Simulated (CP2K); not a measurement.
# AM1 run of CH8BNOSi (SMILES OCNB[SiH3])

Aim: the vertical electron affinity of CH8BNOSi at AM1, from 2 runs. 

The calculation is run with CP2K 2026.2.

1 further run of the same task is left out (it didn't finish).

### Step 1. Starting point

CH8BNOSi: 13 atoms, total charge 0, spin state singlet. As SMILES, `OCNB[SiH3]`. The shape comes from a force field and isn't a relaxed structure. This is one conformer, not always the lowest.

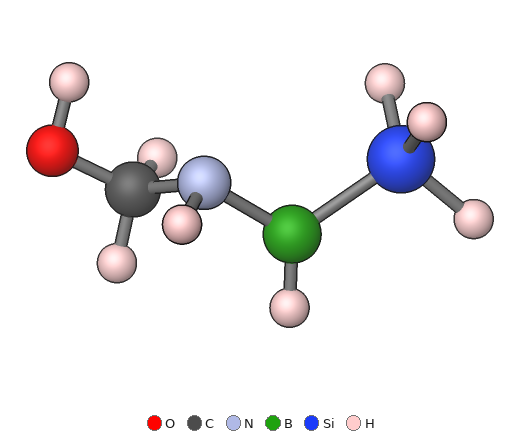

The structure, seen from a chosen angle (oxygen red, carbon dark grey, nitrogen light blue, boron green, silicon blue, hydrogen pink).

### Step 2. Energy and forces at AM1

molecule.inp

```
&GLOBAL
    PROJECT_NAME molecule
    RUN_TYPE ENERGY_FORCE
    PRINT_LEVEL MEDIUM
&END

&FORCE_EVAL
    METHOD QS
    &DFT
        &QS
            METHOD AM1
            EPS_DEFAULT 1.0E-10
            &SE
                &COULOMB
                    CUTOFF [angstrom] 50
                    RC_RANGE [angstrom] 0
                &END
                &EXCHANGE
                    CUTOFF [angstrom] 50
                    RC_RANGE [angstrom] 0
                &END
            &END
        &END
        &POISSON
            PERIODIC NONE
            POISSON_SOLVER ANALYTIC
        &END
        &SCF
            SCF_GUESS ATOMIC
            EPS_SCF 1.0E-06
            MAX_SCF 150
            &DIAGONALIZATION
                ALGORITHM STANDARD
            &END
            &MIXING
                METHOD DIRECT_P_MIXING
                ALPHA 0.4
            &END
        &END
        &PRINT
            &MOMENTS
                PERIODIC F
                REFERENCE COM
                MAX_MOMENT 1
            &END
            &MO ON
                ENERGIES T
                OCCUPATION_NUMBERS T
                NDIGITS 6
                &EACH
                    QS_SCF 0
                &END
                ADD_LAST NUMERIC
            &END
            &HIRSHFELD OFF
            &END
        &END
    &END
    &SUBSYS
        &CELL
            ABC 13.8 15.1 14.3
            PERIODIC NONE
        &END
        &COORD
            UNIT bohr
            O     -2.0456285    -4.2225930     2.7890468
            C     -0.2409401    -2.8635020     1.4433728
            N     -0.7787561    -0.1298242     1.4940175
            B      1.4728525     1.2942734     0.0447865
            Si     0.4174405     3.3279967    -2.8629351
            H     -3.7057529    -3.9170243     1.7521541
            H      1.6627700    -3.3019185     2.3585672
            H     -0.1092262    -3.5154575    -0.5595479
            H     -0.5799569     0.4951082     3.4799307
            H      3.4791748     1.1196627     0.7105370
            H     -0.8418730     1.7519651    -4.7035283
            H      2.7368903     4.5066189    -3.8782849
            H     -1.4282550     5.3891210    -2.0403373
        &END
        &TOPOLOGY
            &CENTER_COORDINATES
            &END
        &END
    &END
    &PRINT
        &FORCES ON
        &END
    &END
&END
```

Run with:

```sh
OMP_NUM_THREADS=1 cp2k.psmp -i molecule.inp > molecule.out 2>&1
```

The log of the run:

```text
CP2K| version string:                                       CP2K version 2026.2
 CP2K| Input file name                                              molecule.inp

 GLOBAL| Basis set file name                                           BASIS_SET
 GLOBAL| Potential file name                                           POTENTIAL
 GLOBAL| Coordinate file name                                      __STD_INPUT__
 GLOBAL| Method name                                                        CP2K
 GLOBAL| Project name                                                   molecule
 GLOBAL| Run type                                                   ENERGY_FORCE
 GLOBAL| FFT library                                                       FFTW3
 GLOBAL| Diagonalization library                                       ScaLAPACK
 GLOBAL| Global print level                                               MEDIUM
 GLOBAL| Total number of message passing processes                             1
 GLOBAL| Number of threads for this process                                    1
 GLOBAL| CPU model name                                                  UNKNOWN

 CELL| Volume [angstrom^3]:                                          2979.834000
 CELL| Vector a [angstrom]:      13.800     0.000     0.000   |a| =    13.800000
 CELL| Vector b [angstrom]:       0.000    15.100     0.000   |b| =    15.100000
 CELL| Vector c [angstrom]:       0.000     0.000    14.300   |c| =    14.300000
 CELL| Angle (b,c), alpha [degree]:                                    90.000000
 CELL| Angle (a,c), beta  [degree]:                                    90.000000
 CELL| Angle (a,b), gamma [degree]:                                    90.000000
 CELL| Numerically orthorhombic:                                             YES
 CELL| Periodicity                                                          NONE

 GENERATE|  Preliminary Number of Bonds generated:                             0
 GENERATE|  Achieved consistency in connectivity generation.

                                   2008 - 2015

 SEMIEMPIRICAL|                             Coulomb Integral cutoff/taper values
 SEMIEMPIRICAL| Cutoff [a.u.]                                             94.486
 SEMIEMPIRICAL| Taper  [a.u.]                                             94.486
 SEMIEMPIRICAL| Range  [a.u.]                                              0.000

 SEMIEMPIRICAL|                            Exchange Integral cutoff/taper values
 SEMIEMPIRICAL| Cutoff [a.u.]                                             94.486
 SEMIEMPIRICAL| Taper  [a.u.]                                             94.486
 SEMIEMPIRICAL| Range  [a.u.]                                              0.000

 ATOMIC KIND INFORMATION

  1. Atomic kind: O                                     Number of atoms:       1

     Orbital Basis Set                                             Oxygen_STO-6G

       Number of orbital shell sets:                                           2
       Number of orbital shells:                                               2
       Number of primitive Cartesian functions:                               12
       Number of Cartesian basis functions:                                    4
       Number of spherical basis functions:                                    4
       Norm type:                                                              2

     AE Potential information for                                         Oxygen
       Gaussian exponent of the core charge distribution:               3.753049
       Electronic configuration (s p d ...):                       2   4   0   0

  2. Atomic kind: C                                     Number of atoms:       1

     Orbital Basis Set                                             Carbon_STO-6G

       Number of orbital shell sets:                                           2
       Number of orbital shells:                                               2
       Number of primitive Cartesian functions:                               12
       Number of Cartesian basis functions:                                    4
       Number of spherical basis functions:                                    4
       Norm type:                                                              2

     AE Potential information for                                         Carbon
       Gaussian exponent of the core charge distribution:               3.373250
       Electronic configuration (s p d ...):                       2   2   0   0

  3. Atomic kind: N                                     Number of atoms:       1

     Orbital Basis Set                                           Nitrogen_STO-6G

       Number of orbital shell sets:                                           2
       Number of orbital shells:                                               2
       Number of primitive Cartesian functions:                               12
       Number of Cartesian basis functions:                                    4
       Number of spherical basis functions:                                    4
       Norm type:                                                              2

     AE Potential information for                                       Nitrogen
       Gaussian exponent of the core charge distribution:               3.555556
       Electronic configuration (s p d ...):                       2   3   0   0

  4. Atomic kind: B                                     Number of atoms:       1

     Orbital Basis Set                                              Boron_STO-6G

       Number of orbital shell sets:                                           2
       Number of orbital shells:                                               2
       Number of primitive Cartesian functions:                               12
       Number of Cartesian basis functions:                                    4
       Number of spherical basis functions:                                    4
       Norm type:                                                              2

     AE Potential information for                                          Boron
       Gaussian exponent of the core charge distribution:               2.974420
       Electronic configuration (s p d ...):                       2   1   0   0

  5. Atomic kind: Si                                    Number of atoms:       1

     Orbital Basis Set                                            Silicon_STO-6G

       Number of orbital shell sets:                                           2
       Number of orbital shells:                                               2
       Number of primitive Cartesian functions:                               12
       Number of Cartesian basis functions:                                    4
       Number of spherical basis functions:                                    4
       Norm type:                                                              2

     AE Potential information for                                        Silicon
       Gaussian exponent of the core charge distribution:               1.623245
       Electronic configuration (s p d ...):                       2   2   0   0

  6. Atomic kind: H                                     Number of atoms:       8

     Orbital Basis Set                                           Hydrogen_STO-6G

       Number of orbital shell sets:                                           1
       Number of orbital shells:                                               1
       Number of primitive Cartesian functions:                                6
       Number of Cartesian basis functions:                                    1
       Number of spherical basis functions:                                    1
       Norm type:                                                              2

     AE Potential information for                                       Hydrogen
       Gaussian exponent of the core charge distribution:              12.500000
       Electronic configuration (s p d ...):                       1   0   0   0

 MOLECULE KIND INFORMATION

 All atoms are their own molecule, skipping detailed information

 TOTAL NUMBERS AND MAXIMUM NUMBERS

  Total number of            - Atomic kinds:                                   6
                             - Atoms:                                         13
                             - Shell sets:                                    18
                             - Shells:                                        18
                             - Primitive Cartesian functions:                108
                             - Cartesian basis functions:                     28
                             - Spherical basis functions:                     28

  Maximum angular momentum of the orbital basis functions:                     1

 MODULE QUICKSTEP: ATOMIC COORDINATES IN ANGSTROM

   Atom Kind Element         X             Y             Z       Z(eff)     Mass
      1    1 O     8      5.877450      5.006850      8.949650   6.0000  15.9994
      2    2 C     6      6.832450      5.726050      8.237550   4.0000  12.0107
      3    3 N     7      6.547850      7.172650      8.264350   5.0000  14.0067
[... 9 lines of this table left out ...]
     13    6 H     1      6.204150     10.093150      6.394050   1.0000   1.0079

 SCF PARAMETERS         Density guess:                                    ATOMIC
                        --------------------------------------------------------
                        max_scf:                                             150
                        max_scf_history:                                       0
                        max_diis:                                              4
                        --------------------------------------------------------
                        eps_scf:                                        1.00E-06
                        eps_scf_history:                                0.00E+00
                        eps_diis:                                       1.00E-01
                        eps_eigval:                                     1.00E-05
                        --------------------------------------------------------
                        level_shift [a.u.]:                             0.000000
                        --------------------------------------------------------
                        Mixing method:                           DIRECT_P_MIXING
                        --------------------------------------------------------
                        No outer SCF

 PW_GRID| Information for grid number                                          1
 PW_GRID| Cutoff [a.u.]                                                      1.0
 PW_GRID| spherical cutoff:                                                   NO
 PW_GRID|   Bounds   1             -6       5                Points:          12
 PW_GRID|   Bounds   2             -7       7                Points:          15
 PW_GRID|   Bounds   3             -7       7                Points:          15
 PW_GRID| Volume element (a.u.^3)   7.448         Volume (a.u.^3)     20108.9168
 PW_GRID| Grid span                                                    FULLSPACE

 POISSON| Solver                                                        ANALYTIC
 POISSON| Periodicity                                                       NONE

 Extrapolation method: initial_guess

 Number of electrons:                                                         30
 Number of occupied orbitals:                                                 15
 Number of molecular orbitals:                                                15

 Number of orbital functions:                                                 28
 Number of independent orbital functions:                                     28

 SCF WAVEFUNCTION OPTIMIZATION

  Step     Update method      Time    Convergence         Total energy    Change
  ------------------------------------------------------------------------------
     1 P_Mix/Diag. 0.40E+00    0.0     0.83742978       -26.0948029353 -2.61E+01
     2 P_Mix/Diag. 0.40E+00    0.0     0.51649863       -28.5887095017 -2.49E+00
     3 P_Mix/Diag. 0.40E+00    0.0     0.31574788       -30.4302947908 -1.84E+00
     4 P_Mix/Diag. 0.40E+00    0.0     0.19251889       -31.6659393187 -1.24E+00
     5 P_Mix/Diag. 0.40E+00    0.0     0.11731042       -32.4569633328 -7.91E-01
     6 P_Mix/Diag. 0.40E+00    0.0     0.07150444       -32.9506789024 -4.94E-01
     7 DIIS/Diag.  0.74E-02    0.0     0.08176026       -33.2544248745 -3.04E-01
     8 DIIS/Diag.  0.51E-03    0.0     0.00228933       -33.7239740172 -4.70E-01
     9 DIIS/Diag.  0.14E-02    0.0     0.01617858       -33.7239672757  6.74E-06
    10 DIIS/Diag.  0.49E-02    0.0     0.01445066       -33.7235332954  4.34E-04
    11 DIIS/Diag.  0.24E-02    0.0     0.00579799       -33.7239326120 -3.99E-04
    12 DIIS/Diag.  0.96E-04    0.0     0.00063026       -33.7239825363 -4.99E-05
    13 DIIS/Diag.  0.38E-04    0.0     0.00035752       -33.7239828114 -2.75E-07
    14 DIIS/Diag.  0.10E-04    0.0     0.00007215       -33.7239828708 -5.94E-08
    15 DIIS/Diag.  0.28E-05    0.0     0.00001827       -33.7239828755 -4.68E-09
    16 DIIS/Diag.  0.66E-06    0.0     0.00000164       -33.7239828757 -2.09E-10
    17 DIIS/Diag.  0.28E-06    0.0     0.00000032       -33.7239828757 -5.87E-12

  *** SCF run converged in    17 steps ***

  Core-core repulsion energy [eV]:                           2101.08506747706042
  Core Hamiltonian energy [eV]:                             -1433.90521655645921
  Two-electron integral energy [eV]:                        -3169.71218824626339
  Electronic energy [eV]:                                   -3018.76131067959068

  Total energy [eV]:                                         -917.67624320253060

  Atomic reference energy [eV]:                               916.76643146266406
  Heat of formation [kcal/mol]:                               -20.98075880751473

 MO| EIGENVALUES AND OCCUPATION NUMBERS
 MO|
 MO|  Index      Eigenvalue [a.u.]        Eigenvalue [eV]             Occupation
 MO|      1              -1.399871             -38.092426               2.000000
 MO|      2              -1.205640             -32.807144               2.000000
 MO|      3              -0.897837             -24.431392               2.000000
[... 11 lines of this table left out ...]
 MO|     15              -0.356367              -9.697227               2.000000
 MO| Sum:                                                              30.000000
 MO| E(Fermi):           -0.356367 a.u.         -9.697227 eV

 POPULATION ANALYSIS

  # Atom   Element   Kind        Atomic population                    Net charge
       1      O         1                 6.316151                     -0.316151
       2      C         2                 3.970938                      0.029062
       3      N         3                 5.416432                     -0.416432
[... 9 lines of this table left out ...]
      13      H         6                 1.111665                     -0.111665
 # Total charge                          30.000000                      0.000000

 SE_DIPOLE| Dipole type                                             non-periodic
 SE_DIPOLE| Moment [a.u.]          -0.40834994      -0.28010068       0.36543082
 SE_DIPOLE| Moment [Debye]         -1.03792192      -0.71194485       0.92883241
 SE_DIPOLE| Derivative [a.u.]       0.00000000       0.00000000       0.00000000

 ENERGY| Total FORCE_EVAL ( QS ) energy [hartree]            -33.723982875698070

 FORCES| Atomic forces [hartree/bohr]
 FORCES|   Atom     x               y               z               |f|
 FORCES|      1 -5.79765714E-02 -3.38212728E-04 -2.57975941E-02   6.34579631E-02
 FORCES|      2  2.32026303E-02  2.96467997E-02  2.71569237E-03   3.77447979E-02
 FORCES|      3  7.69852206E-02  3.98288479E-02  1.61465932E-02   8.81690070E-02
[... 10 lines of this table left out ...]
 FORCES| Sum    -9.99200722E-16  2.06085149E-15 -2.98372438E-16
 FORCES| Total atomic force                                       2.30966168E-15

 MEMORY| Estimated peak process memory [MiB]                                 138

 -------------------------------------------------------------------------------
 ----                             MULTIGRID INFO                            ----
 -------------------------------------------------------------------------------
 total grid count     :          4422              cutoff [a.u.]            1.00

 -------------------------------------------------------------------------------
 -                                                                             -
 -                                T I M I N G                                  -
 -                                                                             -
 -------------------------------------------------------------------------------
 SUBROUTINE                       CALLS  ASD         SELF TIME        TOTAL TIME
                                MAXIMUM       AVERAGE  MAXIMUM  AVERAGE  MAXIMUM
 CP2K                                 1  1.0    0.003    0.003    0.035    0.035
 qs_forces                            1  2.0    0.000    0.000    0.027    0.027
 qs_energies                          1  3.0    0.000    0.000    0.025    0.025
 scf_env_do_scf                       1  4.0    0.000    0.000    0.023    0.023
 scf_env_do_scf_inner_loop           17  5.0    0.001    0.001    0.023    0.023
 qs_scf_new_mos                      17  6.0    0.000    0.000    0.015    0.015
 calculate_dm_sparse                 17  7.0    0.000    0.000    0.008    0.008
 cp_dbcsr_plus_fm_fm_t               17  8.0    0.000    0.000    0.008    0.008
 rebuild_ks_matrix                   18  6.8    0.000    0.000    0.007    0.007
 build_se_fock_matrix                18  7.8    0.000    0.000    0.007    0.007
 dbcsr_multiply_generic              17  9.0    0.000    0.000    0.006    0.006
 qs_ks_update_qs_env                 17  6.0    0.000    0.000    0.006    0.006
 build_fock_matrix_coulomb           18  8.8    0.002    0.002    0.005    0.005
 qs_init_subsys                       1  2.0    0.001    0.001    0.004    0.004
 copy_dbcsr_to_fm                    17  7.0    0.000    0.000    0.003    0.003
 -------------------------------------------------------------------------------

 -------------------------------------------------------------------------------
```

Run time: 0.28 s. Hardware: 1 thread of Arm Neoverse V1, shared host.

(Continued in part 2 of 2.)
